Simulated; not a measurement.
**Single-point calculation of CH8AsNSi**

- system: CH8AsNSi, SMILES CN[SiH2][AsH2]
- method: RKS wB97M-V/def2-SVP

The geometry comes from this level: PBE0-D4/def2-TZVP.

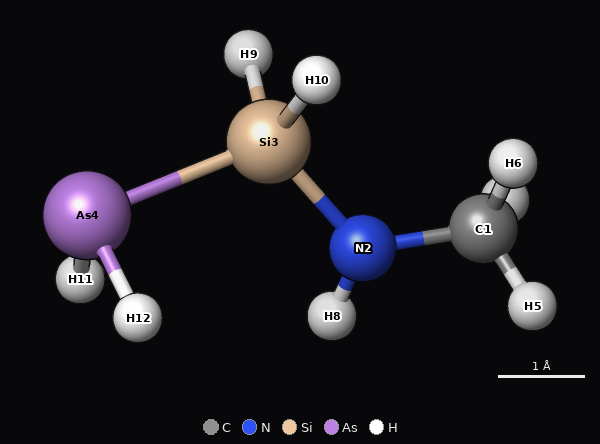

**Figure 1.** The input geometry (ball-and-stick view, seen at a tilt; atoms are numbered from 1 in the order of the input). Bond lengths as drawn: As–H 1.52 Å, As–Si 2.36 Å, C–H 1.09 to 1.10 Å, C–N 1.45 Å, H–N 1.01 Å, H–Si 1.49 to 1.50 Å and N–Si 1.72 Å.

Input:
```yaml
crystal:
  periodic: [false, false, false]
  atoms:
    - {symbol: C, position_ang: [-1.355076, 1.292268, 0.474410]}
    - {symbol: N, position_ang: [-0.495038, 0.357980, -0.221987]}
    - {symbol: Si, position_ang: [0.728270, -0.554227, 0.560946]}
    - {symbol: As, position_ang: [2.088219, -1.703136, -0.988080]}
    - {symbol: H, position_ang: [-1.706922, 2.075550, -0.202943]}
    - {symbol: H, position_ang: [-0.788778, 1.785815, 1.268590]}
    - {symbol: H, position_ang: [-2.232276, 0.822808, 0.938542]}
    - {symbol: H, position_ang: [-0.903564, -0.027689, -1.058099]}
    - {symbol: H, position_ang: [0.238549, -1.597666, 1.515434]}
    - {symbol: H, position_ang: [1.560374, 0.391257, 1.354211]}
    - {symbol: H, position_ang: [0.873796, -2.357464, -1.636284]}
    - {symbol: H, position_ang: [2.069445, -0.540796, -1.970737]}
basis:
  gaussian: {orbitals: def2-SVP, final_grid: {core_spheres: 20, valence_spheres: 16, degree: 47}, nuclear_model: gaussian}
hamiltonian: {xc: {name: wB97M-V}, dispersion: d4}
accuracy: high
output: {forces: true}
```

Machine: 4 threads of Arm Neoverse V1, 23 GiB of memory available, shared host.

Run as:
```bash
dft run in.yaml --threads 4 --pin off --events-out ev --progress --plain --max-ram 10444MiB
```

Output:
```
Error: invalid value for `hamiltonian.dispersion`: no damping is tabulated for this functional; type it, or the functional that lends it
```

Outcome:

- outcome: refused by the program

The input was spoiled on purpose: damping. The program refused the input: “invalid value for `hamiltonian.dispersion`: no damping is tabulated for this functional; type it, or the functional that lends it”

Timing: the run behind this (12 atoms in its input) lasted 0.05 s of wall time on 4 threads of Arm Neoverse V1. The machine was shared, and the program was a development build.
